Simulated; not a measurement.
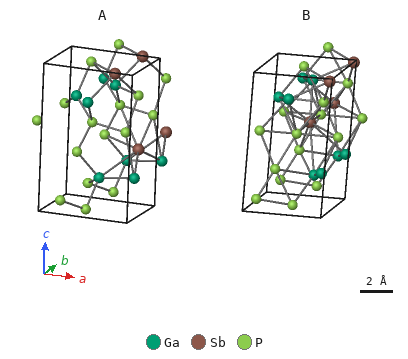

Two geometries of crystalline Ga₂SbP₃ (built on the Li2GaCu3-166 type type), drawn at one scale. One is the start of a relaxation, the other its converged end. Style: ball-and-stick. Shown: the cell of the calculation, reduced to other axes, repeated 1 × 2 × 1 with one cell outlined, slightly off an axis. Lengths and directions refer to the drawn axes.

The calculation used DFT, PBEsol, plane waves, PAW. (plane-wave cutoff 420 eV; k-point mesh 4 × 4 × 2; occupations fermi dirac; smearing width 0.05 eV; no spin polarisation; cell and atoms relaxed; force threshold 0.01 eV/Å; at most 120 steps)

Q: Which one is relaxed?

A: Structure A is the relaxed one. Case: shaken. After 40 accepted moves (45 points after the start) the energy has fallen by 4.089 eV per cell of the calculation. The largest force component goes from 2.4 to 0.0065 eV/Å. Pressure: 3.96 GPa at the start and 0.00 GPa at the end. The line search rejected the trial steps at points 26, 38, 43 of the run. The SCF was repeated twice at an unchanged geometry on a basis and grid sized afresh for the cell, which shifted the energy by 40.6 meV per cell of the calculation at most. The atom that moves furthest relative to the cell is a Sb atom (2.58 Å along [3 1 −2]). By element the largest moves are Sb 2.58 Å, Ga 1.65 Å, P 1.56 Å. The drawn cell changes as follows: a 5.164 → 5.835 Å (+13.0 %), b 5.661 → 5.278 Å (−6.8 %), c 8.949 → 9.489 Å (+6.0 %), α 72.4° → 75.1°, β 89.4° → 95.0°, γ 63.4° → 61.7°; the volume changes by +9.2 %. Among the contacts that change: P–Sb 2.732 → 5.582 Å, Ga–Sb 2.809 → 5.647 Å, P–Sb 4.811 → 2.604 Å, P–Sb 2.845 → 4.921 Å. Among the angles between lasting bonds that change: Ga–Ga–P 60.2° → 116.3°, Ga–Ga–P 63.6° → 96.4°, Ga–Sb–P 74.5° → 106.4°. The space group stays P1 (No. 1). Cost: 8.3 min on 1 × NVIDIA H100 80GB HBM3 with 2 threads of AMD EPYC 7R13 Processor (Zen 3), with other jobs on the host, peak memory 1.3 GiB.
